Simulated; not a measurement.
## Single-point calculation, with input and output: Zr$_{2}$P

- system: Zr$_{2}$P (P4₂/mnm, 6 atoms in the cell)
- method: DFT PBE, scalar-relativistic, plane waves, PAW, no spin polarisation

The structure was made by swapping elements on the sites of another compound; it need not be a known phase. It belongs to a series of runs on one base structure; here: rutile type (P4_2/mnm, No. 136). Figures and captions count atoms from 1; the log counts them from 0 in places.

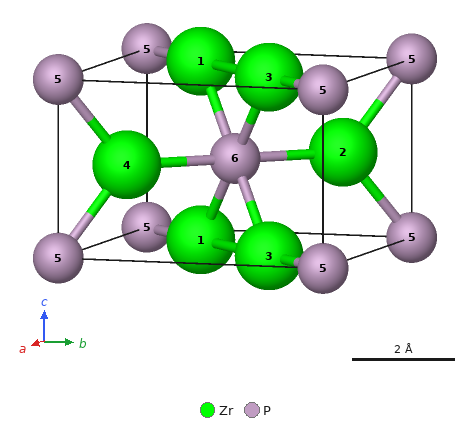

The input geometry (ball-and-stick view of the cell of the calculation, seen slightly off an axis; atoms are numbered from 1 in the order of the input). Near neighbours in the crystal (not all of them lie inside the picture): Zr has 3 P at 2.32 to 2.37 Å and 1 Zr at 3.00 Å; P has 6 Zr at 2.32 to 2.37 Å.

**Results in brief**

```tsv
quantity	value
outcome	converged
space group (tolerance 0.01 Å)	P4₂/mnm (136)
electrons treated	58
free energy	−18248.3245 eV
Fermi energy	15.061 eV
gap on the k-point mesh	none (metallic)
pressure	44.70 GPa
largest force (length of the vector)	2.749 eV/Å
hardware	1 thread of Arm Neoverse V1, 112 GiB of memory available, shared host
wall time	5.8 s
peak memory	0.36 GiB
```

**Notes**

The cell is under a pressure of 45 GPa at this level, so it is not at its equilibrium volume.

**Input file**
```yaml
crystal:
  lattice:
    - [5.4750545917, 0.0, 0.0]
    - [0.0, 5.4750545917, 0.0]
    - [0.0, 0.0, 3.5264881447]
  atoms:
    - { symbol: Zr, position: [0.306, 0.306, 0.0] }
    - { symbol: Zr, position: [0.194, 0.806, 0.5] }
    - { symbol: Zr, position: [0.694, 0.694, 0.0] }
    - { symbol: Zr, position: [0.806, 0.194, 0.5] }
    - { symbol: P, position: [0.0, 0.0, 0.0] }
    - { symbol: P, position: [0.5, 0.5, 0.5] }
basis:
  ecutwfc: 420
kpoints:
  mp_grid: { grid: [4, 4, 6] }
hamiltonian:
  xc: pbe
scf:
  occupations: { method: gaussian, width: 0.1 }
  lower_state_search: "off"
output:
  forces: true
  stress: true
  eigenvalues: true
```

Run as:
```bash
dft run input.yaml --threads 1 --pin off --max-ram 2560MiB --backend cpu --events-out ev --progress --plain --runs-dir out
```

**Output**
```
Engine: dft, aarch64-unknown-linux-gnu
Pseudopotentials: kind: paw
Pseudopotential: Zr, paw, valence charge 12, recommended cutoff 420 eV (normal), Zr.paw
Pseudopotential: P, paw, valence charge 5, recommended cutoff 420 eV (normal), P.paw
Functional definition: PBE
  parameter kappa = 0.804
  parameter beta = 0.06672455060314922
  exchange = pbe_x(kappa = kappa, mu = beta*pi^2/3)
  correlation = pbe_c(beta = beta)
Crystal: 6 atoms, lattice volume = 105.711 Å³
Basis set: ecut = 420 eV, 2063 PW (Γ), exchange–correlation on 80×80×48 points (8 copies of the dense FFT grid, shifted against one another)
Bands: 35, of which v1, the nominal top of the filled ones, is band 29 counted from 1 (28 counted from 0)
Symmetry: 16 space group operations
Space group: P42/mnm (ITA 136), of the structure as read, at distance tolerance 4.7e-5 Å
k-points: 24 of 96
Non-local potential: Zr, projectors of the file, l = 0: 3, l = 1: 2, l = 2: 2, l = 3: 2
Non-local potential: P, projectors of the file, l = 0: 2, l = 1: 2, l = 2: 2
PAW form: soft (Blöchl's): semilocal exchange-correlation on the pseudo side does not see the compensation charge
PAW one-centre angular grid: Zr, 590 points (default); XC on 64 Gauss nodes
PAW one-centre angular grid: P, 110 points (default); XC on 64 Gauss nodes
Initial density: superposition of atomic densities (neutral atoms: chi_scale 0, normalization atom), corrected by the library's trained network
Initial wavefunctions: pseudopotential atomic-orbital guess
Functional: x = pbe(κ = 0.804, μ = 0.2195149727645171), c = pbe(β = 0.06672455060314922)
SCF iter   1: F=—  HF=-18248.334387 eV  |F-HF|=—  |Δ(HF+E_count)|=         —  Δρ=5.89e-3  dr2=4.29e-2  ethr=1.77e-3  ⟨swp⟩=6.8  Hψ=3744  notcnv=0  defer=1
preconditioner: auto → Kerker (q_TF=auto, 2.469 Å⁻¹)  [metal: Δε(μ)=0.052 eV  Ē_g=5.708 eV  σ=0.100 eV  W_gap=0.29  n_scr=30 (ndim 8)  ℏωp=18.4 eV  f_vac=0.000  D(μ)=3.35/eV (n_scr^D=22)]
SCF iter   2: F=—  HF=-18248.328609 eV  |F-HF|=—  |Δ(HF+E_count)|=   5.78e-3  Δρ=3.73e-3  dr2=1.85e-2  ethr=7.40e-5  ⟨swp⟩=1.9  Hψ=1135  notcnv=0  defer=7
SCF iter   3: F=—  HF=-18248.324760 eV  |F-HF|=—  |Δ(HF+E_count)|=   3.85e-3  Δρ=6.80e-4  dr2=9.52e-4  ethr=3.19e-5  ⟨swp⟩=2.4  Hψ=1077  notcnv=0  defer=7
SCF iter   4: F=—  HF=-18248.324484 eV  |F-HF|=—  |Δ(HF+E_count)|=   2.76e-4  Δρ=1.68e-4  dr2=2.36e-5  ethr=1.64e-6  ⟨swp⟩=2.5  Hψ=1257  notcnv=0  defer=7
SCF iter   5: F=—  HF=-18248.324524 eV  |F-HF|=—  |Δ(HF+E_count)|=   4.03e-5  Δρ=3.30e-5  dr2=8.59e-7  ethr=4.08e-8  ⟨swp⟩=2.0  Hψ=1286  notcnv=0  defer=7
SCF iter   6: F=-18248.324524 eV  HF=-18248.324524 eV  |F-HF|=4.06e-9  |Δ(HF+E_count)|=   5.02e-8  Δρ=5.79e-6  dr2=2.90e-8  ethr=1.72e-10  ⟨swp⟩=10.3  Hψ=4038  notcnv=0
SCF 1 converged in 6 iterations: F = -18248.324524 eV  dr2 = 2.90e-8
  greatest PAW one-centre occupation: 0.996 electrons in one spin orbital (limit 2), on the Zr atom at site 3 (counted from 0), in its partial waves of l = 0
```

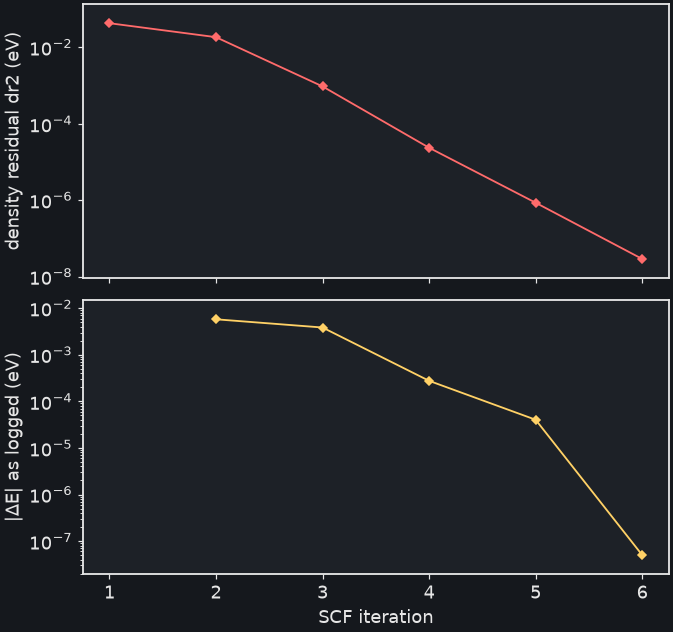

Convergence of the self-consistent field: density residual dr2 and size of the energy change against the SCF iteration. The residual falls at every step.

```
SCF converged after 6 iterations
Free energy (F): -18248.324524 eV
Harris-Foulkes:  -18248.324524 eV  (|F-HF|=4.06e-9)
Internal energy: -18248.306950 eV  (E = F + TS)
E sigma→0 (E₀):  -18248.315737 eV
Entropy (-TS):   -0.017574 eV (-2.929 meV/atom)
Fermi energy:    15.061043 eV
--- Per-component energies (eV) ---
  E_band       = -246.816707
  E_kinetic    = 1525.627759
  E_local      = -2623.625357  (includes V_loc(G=0)·N_el)
  E_nonlocal   = 391.707100
  E_hartree    = 854.816481
  E_xc         = -788.911278
  E_vxc        = -910.840943  (∫ρ·V_xc dr)
  E_paw        = -12957.731715  (= ΣΔE_a)
  E_vpaw       = -339.317424  (= ΣTr[D̂ρ^β])
  E_aug_tail   = 0.000105  (compensation charges beyond the density's cutoff)
  E_ewald      = -4650.190044
  E_smearing   = -0.017574  (= −TS)
  E_closure    = -0.000000  (closes the sum)
  Σ components = -18248.324524   (vs F -18248.324524, Δ=0.00e0)
--- Forces (eV/Å), atoms counted from 1 ---
  atom   1  Zr    -1.94382192    -1.94382192     0.00000000
  atom   2  Zr     1.94382192    -1.94382192     0.00000000
  atom   3  Zr     1.94382192     1.94382192     0.00000000
  atom   4  Zr    -1.94382192     1.94382192     0.00000000
  atom   5  P      0.00000000     0.00000000     0.00000000
  atom   6  P      0.00000000     0.00000000     0.00000000
  max |Σ_I F_I| component: 4.44e-16 eV/Å
--- Stress (GPa, compression-positive) ---
       43.344627       0.000000       0.000000
        0.000000      43.344627       0.000000
        0.000000       0.000000      47.401137
  P = ⅓ Tr σ = 44.6968 GPa (446.968 kbar)
--- Band table (eV; the first three rows and the last of 24) ---
  k-point 0: bands = ["-33.1460", "-33.0088", "-33.0088", "-33.0007", "-12.2215", "-11.4345", "-11.4130", "-11.4130", "-11.3783", "-11.3684", "-11.1513", "-11.1513", "-11.0687", "-10.8766", "-10.8766", "-10.8077", "2.9742", "5.2693", "9.5311", "9.5311", "10.1432", "11.7252", "11.7252", "12.1589", "12.9000", "13.1279", "15.0868", "15.2994", "15.2994", "15.4528", "15.6062", "15.7324", "15.7812", "17.1311", "17.1311"]
  k-point 1: bands = ["-33.1316", "-33.0056", "-33.0046", "-33.0046", "-12.1666", "-11.4813", "-11.4250", "-11.3733", "-11.3733", "-11.3260", "-11.2248", "-11.2248", "-11.1801", "-10.9031", "-10.9031", "-10.8398", "3.2442", "5.2247", "9.9343", "9.9695", "9.9695", "11.7432", "11.7432", "12.3978", "12.5503", "13.3685", "14.5724", "14.5724", "14.7279", "14.7928", "15.9941", "16.4529", "16.4860", "17.5372", "17.5372"]
  k-point 2: bands = ["-33.0954", "-33.0225", "-32.9961", "-32.9961", "-12.0234", "-11.5919", "-11.5471", "-11.3807", "-11.3701", "-11.3701", "-11.2662", "-11.2662", "-11.2134", "-10.9824", "-10.9824", "-10.9320", "3.8566", "4.9733", "9.9022", "10.8332", "10.8332", "11.4757", "11.8650", "11.8650", "13.3737", "13.7185", "13.7185", "14.0215", "14.0830", "14.1215", "17.2600", "17.3423", "17.3738", "17.8968", "17.8968"]
  k-point 23: bands = ["-33.0512", "-33.0512", "-32.9947", "-32.9947", "-12.0320", "-12.0320", "-11.5987", "-11.5987", "-11.2852", "-11.2852", "-11.1665", "-11.1665", "-11.0078", "-11.0078", "-10.9591", "-10.9591", "4.3113", "4.3113", "10.7329", "10.7329", "11.1224", "11.1224", "11.6036", "11.6036", "14.2267", "14.2267", "14.3091", "14.3091", "14.6940", "14.6940", "15.7823", "15.7823", "17.7539", "17.7539", "17.9722"]
```

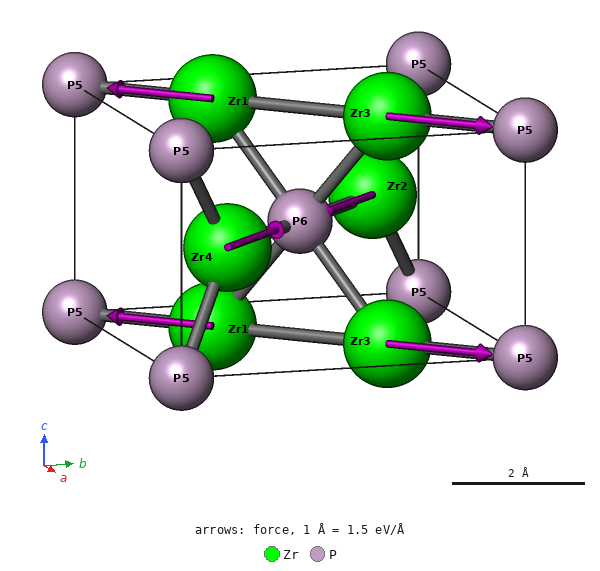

Forces on the atoms as pink arrows (ball-and-stick view of the cell of the calculation, seen slightly off an axis; atoms are numbered from 1 in the order of the input). The largest act on all 4 Zr atoms (2.75 eV/Å). The geometry is not a stationary point of this energy.

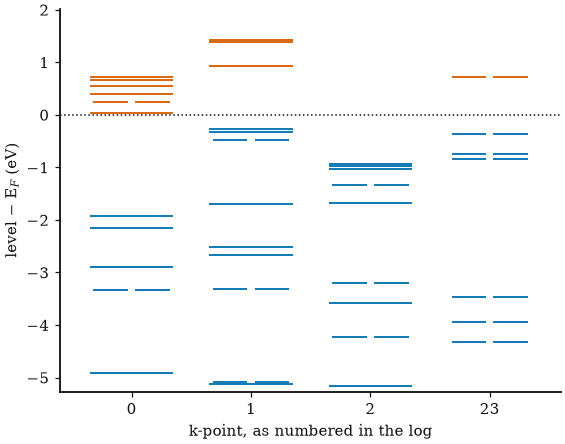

Kohn–Sham levels near the Fermi level (dotted) at the few k-points that the log prints; levels within 0.02 eV of each other stand side by side. The system is metallic on the full mesh.
